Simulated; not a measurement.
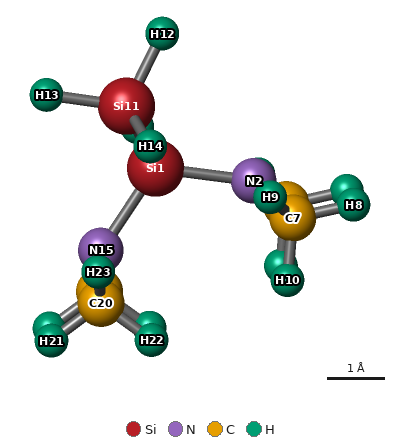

*The starting structure (ball-and-stick view, seen at a tilt; atoms are numbered from 1 in the order of the input).*

# Molecular dynamics, with input and output: C$_{4}$H$_{16}$N$_{2}$Si$_{2}$ (part 1 of 5)

System: C$_{4}$H$_{16}$N$_{2}$Si$_{2}$.
Method: RKS CAM-B3LYP-D4/STO-3G.

It belongs to a series of runs on one base structure; here: dynamics from the start. Figures and captions count atoms from 1; the log counts them from 0 in places.

**Input file**
```yaml
crystal:
  periodic: [false, false, false]
  atoms:
    - { symbol: Si, position_ang: [0.082411, -0.103226, -0.102433] }
    - { symbol: "N", position_ang: [0.076843, -0.219502, 1.653699] }
    - { symbol: C, position_ang: [-1.222877, -0.470937, 2.326448] }
    - { symbol: H, position_ang: [-1.799793, -1.211541, 1.751994] }
    - { symbol: H, position_ang: [-1.052537, -0.877845, 3.337877] }
    - { symbol: H, position_ang: [-1.848054, 0.437708, 2.437979] }
    - { symbol: C, position_ang: [0.906139, 0.726774, 2.440815] }
    - { symbol: H, position_ang: [1.074727, 0.328167, 3.455607] }
    - { symbol: H, position_ang: [1.887294, 0.855811, 1.959358] }
    - { symbol: H, position_ang: [0.448463, 1.730212, 2.553732] }
    - { symbol: Si, position_ang: [2.205006, -0.223542, -0.847798] }
    - { symbol: H, position_ang: [2.798777, -1.476227, -0.464323] }
    - { symbol: H, position_ang: [2.236818, -0.133806, -2.283036] }
    - { symbol: H, position_ang: [3.025909, 0.834141, -0.321005] }
    - { symbol: "N", position_ang: [-0.682822, 1.327419, -0.783769] }
    - { symbol: C, position_ang: [-2.155739, 1.455676, -0.646897] }
    - { symbol: H, position_ang: [-2.629799, 0.478048, -0.823074] }
    - { symbol: H, position_ang: [-2.479573, 1.81795, 0.34954] }
    - { symbol: H, position_ang: [-2.544645, 2.165952, -1.396421] }
    - { symbol: C, position_ang: [-0.017523, 2.644309, -0.623591] }
    - { symbol: H, position_ang: [-0.411369, 3.359604, -1.365396] }
    - { symbol: H, position_ang: [-0.161419, 3.096888, 0.378291] }
    - { symbol: H, position_ang: [1.064945, 2.540309, -0.794004] }
    - { symbol: H, position_ang: [-0.746583, -1.198543, -0.536493] }
basis:
  gaussian: { orbitals: STO-3G }
hamiltonian:
  xc: cam_b3lyp
  dispersion: d4
md:
  timestep: 0.25
  n_steps: 166
  ensemble: nvt_langevin
  temperature: 1000.0
  initial_velocities: maxwell_boltzmann
  seed: 703062
  friction: 0.01
```

Run as:
```bash
dft run input.yaml --threads 2 --pin off --max-ram 3072MiB --backend cpu --events-out ev --progress --plain --runs-dir out
```

**What the program printed**
```
Engine: dft, x86_64-unknown-linux-gnu
Functional definition: CAM-B3LYP
  parameter alpha = 0.19
  parameter beta = 0.46
  parameter omega = 0.33/bohr
  parameter ac = 0.81
  exchange = (1 - alpha - beta)*b88_x + beta*b88_x_sr(omega) + alpha*exact_x + beta*exact_x_lr(omega)
  correlation = (1 - ac)*vwn5_c + ac*lyp_c
934 factors; integrals over basis functions are off by at most 1.3e-5 eV
402 factors; integrals over basis functions are off by at most 5.4e-7 eV
mean field evaluation 1: about -22864.4709 eV, gradient 2.6e1 eV
mean field evaluation 2: about -22865.8441 eV, gradient 1.8e1 eV
mean field evaluation 4: about -22866.7161 eV, gradient 4.1e-1 eV
mean field evaluation 8: about -22866.6004 eV, gradient 1.6e-2 eV
mean field -22866.60037164 eV, -840.3320641195 hartree, gradient 3.5e-5 eV, S^2 0.000000; 0 other end points of the search recorded, 0 dependent functions left out
the calculation of the forces begins
reference -22866.60050375 eV, -840.3320689742 hartree; 41, 41 occupied and 23, 23 virtual orbitals, 934 factors
md step     0: t =     0.00 fs  T =   958.3 K  F+E_penalty+E_count = -22867.20264605 eV  E_kin = 2.972980 eV  (22 SCF iters)
these checks for a lower state are left out or cut short: starts, cluster_reference, orbital_swaps, neighbouring_geometries, increment
934 factors; integrals over basis functions are off by at most 1.3e-5 eV
402 factors; integrals over basis functions are off by at most 5.4e-7 eV
mean field evaluation 16: about -22866.6853 eV, gradient 2.3e-3 eV
mean field -22866.56937703 eV, -840.3309250886 hartree, gradient 1.5e-5 eV, S^2 0.000000; 0 other end points of the search recorded, 0 dependent functions left out
the calculation of the forces begins
reference -22866.56950899 eV, -840.3309299379 hartree; 41, 41 occupied and 23, 23 virtual orbitals, 934 factors
md step     1: t =     0.25 fs  T =   954.4 K  F+E_penalty+E_count = -22867.17224958 eV  E_kin = 2.960708 eV  (25 SCF iters)
[... from here on the SCF iterations and repeated set-up lines of each step are left out, up to the last step ...]
md step     2: t =     0.50 fs  T =   941.0 K  F+E_penalty+E_count = -22867.08267605 eV  E_kin = 2.919348 eV  (25 SCF iters)
md step     3: t =     0.75 fs  T =   933.0 K  F+E_penalty+E_count = -22866.93963047 eV  E_kin = 2.894325 eV  (26 SCF iters)
md step     4: t =     1.00 fs  T =   869.4 K  F+E_penalty+E_count = -22866.75388783 eV  E_kin = 2.697171 eV  (25 SCF iters)
md step     5: t =     1.25 fs  T =   817.6 K  F+E_penalty+E_count = -22866.54392858 eV  E_kin = 2.536376 eV  (25 SCF iters)
md step     6: t =     1.50 fs  T =   753.8 K  F+E_penalty+E_count = -22866.32920709 eV  E_kin = 2.338512 eV  (25 SCF iters)
md step     7: t =     1.75 fs  T =   683.5 K  F+E_penalty+E_count = -22866.12908133 eV  E_kin = 2.120335 eV  (26 SCF iters)
md step     8: t =     2.00 fs  T =   631.9 K  F+E_penalty+E_count = -22865.95968647 eV  E_kin = 1.960299 eV  (26 SCF iters)
md step     9: t =     2.25 fs  T =   614.0 K  F+E_penalty+E_count = -22865.82557598 eV  E_kin = 1.904901 eV  (26 SCF iters)
md step    10: t =     2.50 fs  T =   584.5 K  F+E_penalty+E_count = -22865.72728055 eV  E_kin = 1.813143 eV  (26 SCF iters)
md step    11: t =     2.75 fs  T =   585.2 K  F+E_penalty+E_count = -22865.67094188 eV  E_kin = 1.815287 eV  (27 SCF iters)
md step    12: t =     3.00 fs  T =   567.7 K  F+E_penalty+E_count = -22865.65553271 eV  E_kin = 1.761293 eV  (27 SCF iters)
md step    13: t =     3.25 fs  T =   576.8 K  F+E_penalty+E_count = -22865.67393757 eV  E_kin = 1.789326 eV  (26 SCF iters)
md step    14: t =     3.50 fs  T =   604.2 K  F+E_penalty+E_count = -22865.71305655 eV  E_kin = 1.874288 eV  (26 SCF iters)
md step    15: t =     3.75 fs  T =   641.6 K  F+E_penalty+E_count = -22865.76195475 eV  E_kin = 1.990505 eV  (26 SCF iters)
md step    16: t =     4.00 fs  T =   672.8 K  F+E_penalty+E_count = -22865.80932921 eV  E_kin = 2.087062 eV  (26 SCF iters)
md step    17: t =     4.25 fs  T =   672.3 K  F+E_penalty+E_count = -22865.84708303 eV  E_kin = 2.085589 eV  (24 SCF iters)
md step    18: t =     4.50 fs  T =   690.2 K  F+E_penalty+E_count = -22865.87066777 eV  E_kin = 2.141240 eV  (27 SCF iters)
md step    19: t =     4.75 fs  T =   687.4 K  F+E_penalty+E_count = -22865.87649768 eV  E_kin = 2.132556 eV  (27 SCF iters)
md step    20: t =     5.00 fs  T =   701.2 K  F+E_penalty+E_count = -22865.86293229 eV  E_kin = 2.175238 eV  (27 SCF iters)
md step    21: t =     5.25 fs  T =   685.0 K  F+E_penalty+E_count = -22865.82566948 eV  E_kin = 2.125168 eV  (26 SCF iters)
md step    22: t =     5.50 fs  T =   692.2 K  F+E_penalty+E_count = -22865.76574342 eV  E_kin = 2.147246 eV  (27 SCF iters)
md step    23: t =     5.75 fs  T =   675.8 K  F+E_penalty+E_count = -22865.68273128 eV  E_kin = 2.096481 eV  (27 SCF iters)
md step    24: t =     6.00 fs  T =   651.2 K  F+E_penalty+E_count = -22865.57762085 eV  E_kin = 2.020202 eV  (26 SCF iters)
md step    25: t =     6.25 fs  T =   600.5 K  F+E_penalty+E_count = -22865.45984295 eV  E_kin = 1.863005 eV  (25 SCF iters)
md step    26: t =     6.50 fs  T =   575.5 K  F+E_penalty+E_count = -22865.33657304 eV  E_kin = 1.785459 eV  (25 SCF iters)
md step    27: t =     6.75 fs  T =   513.7 K  F+E_penalty+E_count = -22865.21369039 eV  E_kin = 1.593765 eV  (26 SCF iters)
md step    28: t =     7.00 fs  T =   481.3 K  F+E_penalty+E_count = -22865.09998356 eV  E_kin = 1.493238 eV  (25 SCF iters)
md step    29: t =     7.25 fs  T =   461.9 K  F+E_penalty+E_count = -22865.00783507 eV  E_kin = 1.432826 eV  (25 SCF iters)
md step    30: t =     7.50 fs  T =   448.1 K  F+E_penalty+E_count = -22864.94725909 eV  E_kin = 1.390242 eV  (21 SCF iters)
md step    31: t =     7.75 fs  T =   446.1 K  F+E_penalty+E_count = -22864.92594242 eV  E_kin = 1.383875 eV  (22 SCF iters)
md step    32: t =     8.00 fs  T =   447.5 K  F+E_penalty+E_count = -22864.95579843 eV  E_kin = 1.388103 eV  (20 SCF iters)
md step    33: t =     8.25 fs  T =   475.5 K  F+E_penalty+E_count = -22865.04184697 eV  E_kin = 1.475013 eV  (20 SCF iters)
md step    34: t =     8.50 fs  T =   544.5 K  F+E_penalty+E_count = -22865.17995026 eV  E_kin = 1.689189 eV  (27 SCF iters)
md step    35: t =     8.75 fs  T =   579.1 K  F+E_penalty+E_count = -22865.35296767 eV  E_kin = 1.796378 eV  (26 SCF iters)
md step    36: t =     9.00 fs  T =   632.7 K  F+E_penalty+E_count = -22865.54304349 eV  E_kin = 1.962941 eV  (27 SCF iters)
md step    37: t =     9.25 fs  T =   694.6 K  F+E_penalty+E_count = -22865.73414757 eV  E_kin = 2.154824 eV  (24 SCF iters)
md step    38: t =     9.50 fs  T =   760.2 K  F+E_penalty+E_count = -22865.91186370 eV  E_kin = 2.358392 eV  (27 SCF iters)
md step    39: t =     9.75 fs  T =   822.4 K  F+E_penalty+E_count = -22866.06000767 eV  E_kin = 2.551437 eV  (27 SCF iters)
md step    40: t =    10.00 fs  T =   857.4 K  F+E_penalty+E_count = -22866.16337319 eV  E_kin = 2.659964 eV  (27 SCF iters)
md step    41: t =    10.25 fs  T =   860.3 K  F+E_penalty+E_count = -22866.21454348 eV  E_kin = 2.668804 eV  (27 SCF iters)
md step    42: t =    10.50 fs  T =   895.3 K  F+E_penalty+E_count = -22866.21121867 eV  E_kin = 2.777402 eV  (27 SCF iters)
md step    43: t =    10.75 fs  T =   896.7 K  F+E_penalty+E_count = -22866.15396918 eV  E_kin = 2.781753 eV  (27 SCF iters)
md step    44: t =    11.00 fs  T =   854.8 K  F+E_penalty+E_count = -22866.05208706 eV  E_kin = 2.651869 eV  (26 SCF iters)
md step    45: t =    11.25 fs  T =   798.4 K  F+E_penalty+E_count = -22865.92441039 eV  E_kin = 2.476911 eV  (26 SCF iters)
md step    46: t =    11.50 fs  T =   736.1 K  F+E_penalty+E_count = -22865.78720715 eV  E_kin = 2.283435 eV  (27 SCF iters)
md step    47: t =    11.75 fs  T =   710.0 K  F+E_penalty+E_count = -22865.65893635 eV  E_kin = 2.202695 eV  (27 SCF iters)
md step    48: t =    12.00 fs  T =   676.8 K  F+E_penalty+E_count = -22865.55932860 eV  E_kin = 2.099584 eV  (27 SCF iters)
md step    49: t =    12.25 fs  T =   668.5 K  F+E_penalty+E_count = -22865.49806555 eV  E_kin = 2.073991 eV  (27 SCF iters)
md step    50: t =    12.50 fs  T =   647.4 K  F+E_penalty+E_count = -22865.47684370 eV  E_kin = 2.008512 eV  (26 SCF iters)
md step    51: t =    12.75 fs  T =   639.1 K  F+E_penalty+E_count = -22865.49465362 eV  E_kin = 1.982502 eV  (27 SCF iters)
md step    52: t =    13.00 fs  T =   661.8 K  F+E_penalty+E_count = -22865.54594194 eV  E_kin = 2.053070 eV  (26 SCF iters)
md step    53: t =    13.25 fs  T =   676.7 K  F+E_penalty+E_count = -22865.61684485 eV  E_kin = 2.099183 eV  (26 SCF iters)
md step    54: t =    13.50 fs  T =   709.4 K  F+E_penalty+E_count = -22865.69562699 eV  E_kin = 2.200740 eV  (27 SCF iters)
md step    55: t =    13.75 fs  T =   728.8 K  F+E_penalty+E_count = -22865.77637511 eV  E_kin = 2.260805 eV  (25 SCF iters)
md step    56: t =    14.00 fs  T =   753.1 K  F+E_penalty+E_count = -22865.85015303 eV  E_kin = 2.336252 eV  (26 SCF iters)
md step    57: t =    14.25 fs  T =   766.4 K  F+E_penalty+E_count = -22865.90695957 eV  E_kin = 2.377461 eV  (26 SCF iters)
md step    58: t =    14.50 fs  T =   779.6 K  F+E_penalty+E_count = -22865.94349471 eV  E_kin = 2.418556 eV  (27 SCF iters)
md step    59: t =    14.75 fs  T =   791.5 K  F+E_penalty+E_count = -22865.95704683 eV  E_kin = 2.455435 eV  (27 SCF iters)
md step    60: t =    15.00 fs  T =   796.6 K  F+E_penalty+E_count = -22865.94185182 eV  E_kin = 2.471102 eV  (26 SCF iters)
md step    61: t =    15.25 fs  T =   786.5 K  F+E_penalty+E_count = -22865.89529923 eV  E_kin = 2.439852 eV  (26 SCF iters)
md step    62: t =    15.50 fs  T =   787.5 K  F+E_penalty+E_count = -22865.81802141 eV  E_kin = 2.443120 eV  (27 SCF iters)
md step    63: t =    15.75 fs  T =   734.8 K  F+E_penalty+E_count = -22865.71095972 eV  E_kin = 2.279419 eV  (27 SCF iters)
md step    64: t =    16.00 fs  T =   703.4 K  F+E_penalty+E_count = -22865.57868061 eV  E_kin = 2.182063 eV  (27 SCF iters)
md step    65: t =    16.25 fs  T =   665.4 K  F+E_penalty+E_count = -22865.42780714 eV  E_kin = 2.064137 eV  (27 SCF iters)
md step    66: t =    16.50 fs  T =   638.5 K  F+E_penalty+E_count = -22865.26610446 eV  E_kin = 1.980890 eV  (27 SCF iters)
md step    67: t =    16.75 fs  T =   617.0 K  F+E_penalty+E_count = -22865.09831678 eV  E_kin = 1.914036 eV  (27 SCF iters)
md step    68: t =    17.00 fs  T =   584.2 K  F+E_penalty+E_count = -22864.93525401 eV  E_kin = 1.812214 eV  (27 SCF iters)
md step    69: t =    17.25 fs  T =   544.3 K  F+E_penalty+E_count = -22864.79526376 eV  E_kin = 1.688470 eV  (28 SCF iters)
md step    70: t =    17.50 fs  T =   505.2 K  F+E_penalty+E_count = -22864.69366210 eV  E_kin = 1.567126 eV  (27 SCF iters)
md step    71: t =    17.75 fs  T =   510.5 K  F+E_penalty+E_count = -22864.63681892 eV  E_kin = 1.583754 eV  (28 SCF iters)
md step    72: t =    18.00 fs  T =   518.9 K  F+E_penalty+E_count = -22864.62351181 eV  E_kin = 1.609644 eV  (27 SCF iters)
md step    73: t =    18.25 fs  T =   522.7 K  F+E_penalty+E_count = -22864.65307793 eV  E_kin = 1.621489 eV  (28 SCF iters)
md step    74: t =    18.50 fs  T =   559.5 K  F+E_penalty+E_count = -22864.72187869 eV  E_kin = 1.735563 eV  (24 SCF iters)
md step    75: t =    18.75 fs  T =   594.9 K  F+E_penalty+E_count = -22864.81442125 eV  E_kin = 1.845410 eV  (28 SCF iters)
md step    76: t =    19.00 fs  T =   614.2 K  F+E_penalty+E_count = -22864.91155328 eV  E_kin = 1.905489 eV  (27 SCF iters)
md step    77: t =    19.25 fs  T =   639.4 K  F+E_penalty+E_count = -22865.00197211 eV  E_kin = 1.983559 eV  (27 SCF iters)
md step    78: t =    19.50 fs  T =   675.5 K  F+E_penalty+E_count = -22865.07284275 eV  E_kin = 2.095442 eV  (27 SCF iters)
md step    79: t =    19.75 fs  T =   712.7 K  F+E_penalty+E_count = -22865.11161448 eV  E_kin = 2.210837 eV  (27 SCF iters)
md step    80: t =    20.00 fs  T =   722.0 K  F+E_penalty+E_count = -22865.11194297 eV  E_kin = 2.239721 eV  (27 SCF iters)
md step    81: t =    20.25 fs  T =   689.5 K  F+E_penalty+E_count = -22865.06624141 eV  E_kin = 2.139034 eV  (27 SCF iters)
md step    82: t =    20.50 fs  T =   660.5 K  F+E_penalty+E_count = -22864.97494449 eV  E_kin = 2.049035 eV  (27 SCF iters)
md step    83: t =    20.75 fs  T =   626.4 K  F+E_penalty+E_count = -22864.85081115 eV  E_kin = 1.943251 eV  (27 SCF iters)
md step    84: t =    21.00 fs  T =   604.3 K  F+E_penalty+E_count = -22864.69861665 eV  E_kin = 1.874765 eV  (27 SCF iters)
md step    85: t =    21.25 fs  T =   543.8 K  F+E_penalty+E_count = -22864.53045600 eV  E_kin = 1.687025 eV  (27 SCF iters)
md step    86: t =    21.50 fs  T =   505.7 K  F+E_penalty+E_count = -22864.37073734 eV  E_kin = 1.568903 eV  (26 SCF iters)
md step    87: t =    21.75 fs  T =   457.9 K  F+E_penalty+E_count = -22864.23311454 eV  E_kin = 1.420648 eV  (27 SCF iters)
md step    88: t =    22.00 fs  T =   433.9 K  F+E_penalty+E_count = -22864.13068069 eV  E_kin = 1.345911 eV  (22 SCF iters)
md step    89: t =    22.25 fs  T =   417.8 K  F+E_penalty+E_count = -22864.07673073 eV  E_kin = 1.295964 eV  (22 SCF iters)
md step    90: t =    22.50 fs  T =   409.1 K  F+E_penalty+E_count = -22864.07661083 eV  E_kin = 1.269009 eV  (22 SCF iters)
md step    91: t =    22.75 fs  T =   445.4 K  F+E_penalty+E_count = -22864.12552431 eV  E_kin = 1.381726 eV  (22 SCF iters)
md step    92: t =    23.00 fs  T =   491.1 K  F+E_penalty+E_count = -22864.21754877 eV  E_kin = 1.523505 eV  (28 SCF iters)
md step    93: t =    23.25 fs  T =   525.2 K  F+E_penalty+E_count = -22864.34262668 eV  E_kin = 1.629253 eV  (24 SCF iters)
md step    94: t =    23.50 fs  T =   560.6 K  F+E_penalty+E_count = -22864.48766677 eV  E_kin = 1.739190 eV  (28 SCF iters)
md step    95: t =    23.75 fs  T =   611.1 K  F+E_penalty+E_count = -22864.64361728 eV  E_kin = 1.895849 eV  (27 SCF iters)
md step    96: t =    24.00 fs  T =   676.0 K  F+E_penalty+E_count = -22864.80007551 eV  E_kin = 2.097088 eV  (28 SCF iters)
md step    97: t =    24.25 fs  T =   704.1 K  F+E_penalty+E_count = -22864.94353568 eV  E_kin = 2.184206 eV  (27 SCF iters)
md step    98: t =    24.50 fs  T =   736.9 K  F+E_penalty+E_count = -22865.06480841 eV  E_kin = 2.286187 eV  (27 SCF iters)
md step    99: t =    24.75 fs  T =   779.1 K  F+E_penalty+E_count = -22865.15888892 eV  E_kin = 2.417109 eV  (27 SCF iters)
md step   100: t =    25.00 fs  T =   806.1 K  F+E_penalty+E_count = -22865.22088993 eV  E_kin = 2.500770 eV  (27 SCF iters)
md step   101: t =    25.25 fs  T =   811.4 K  F+E_penalty+E_count = -22865.24730917 eV  E_kin = 2.517018 eV  (26 SCF iters)
md step   102: t =    25.50 fs  T =   827.7 K  F+E_penalty+E_count = -22865.24152144 eV  E_kin = 2.567788 eV  (27 SCF iters)
md step   103: t =    25.75 fs  T =   812.7 K  F+E_penalty+E_count = -22865.21461631 eV  E_kin = 2.521086 eV  (27 SCF iters)
md step   104: t =    26.00 fs  T =   811.5 K  F+E_penalty+E_count = -22865.17249306 eV  E_kin = 2.517394 eV  (26 SCF iters)
md step   105: t =    26.25 fs  T =   798.1 K  F+E_penalty+E_count = -22865.11812222 eV  E_kin = 2.475944 eV  (28 SCF iters)
md step   106: t =    26.50 fs  T =   801.1 K  F+E_penalty+E_count = -22865.06027841 eV  E_kin = 2.485101 eV  (28 SCF iters)
md step   107: t =    26.75 fs  T =   786.2 K  F+E_penalty+E_count = -22865.00545367 eV  E_kin = 2.439086 eV  (27 SCF iters)
md step   108: t =    27.00 fs  T =   756.8 K  F+E_penalty+E_count = -22864.96501764 eV  E_kin = 2.347793 eV  (27 SCF iters)
md step   109: t =    27.25 fs  T =   763.4 K  F+E_penalty+E_count = -22864.94741479 eV  E_kin = 2.368351 eV  (28 SCF iters)
md step   110: t =    27.50 fs  T =   769.3 K  F+E_penalty+E_count = -22864.95151577 eV  E_kin = 2.386675 eV  (28 SCF iters)
md step   111: t =    27.75 fs  T =   783.0 K  F+E_penalty+E_count = -22864.97357865 eV  E_kin = 2.428902 eV  (24 SCF iters)
md step   112: t =    28.00 fs  T =   796.7 K  F+E_penalty+E_count = -22865.01224561 eV  E_kin = 2.471473 eV  (27 SCF iters)
md step   113: t =    28.25 fs  T =   829.1 K  F+E_penalty+E_count = -22865.07268627 eV  E_kin = 2.572177 eV  (27 SCF iters)
md step   114: t =    28.50 fs  T =   855.6 K  F+E_penalty+E_count = -22865.15617778 eV  E_kin = 2.654191 eV  (26 SCF iters)
md step   115: t =    28.75 fs  T =   873.5 K  F+E_penalty+E_count = -22865.25351803 eV  E_kin = 2.709856 eV  (27 SCF iters)
md step   116: t =    29.00 fs  T =   916.9 K  F+E_penalty+E_count = -22865.35784851 eV  E_kin = 2.844318 eV  (26 SCF iters)
md step   117: t =    29.25 fs  T =   966.2 K  F+E_penalty+E_count = -22865.46377844 eV  E_kin = 2.997535 eV  (26 SCF iters)
md step   118: t =    29.50 fs  T =   995.9 K  F+E_penalty+E_count = -22865.56246224 eV  E_kin = 3.089628 eV  (27 SCF iters)
md step   119: t =    29.75 fs  T =  1018.1 K  F+E_penalty+E_count = -22865.64168143 eV  E_kin = 3.158362 eV  (27 SCF iters)
```

The CAM-B3LYP-D4/STO-3G dynamics run behind this (24 atoms in its input) took 17 min of wall time on 2 threads of Intel Xeon at 2.7 GHz, with a peak memory of 0.25 GiB. The host was shared with other jobs. The program was a development build.
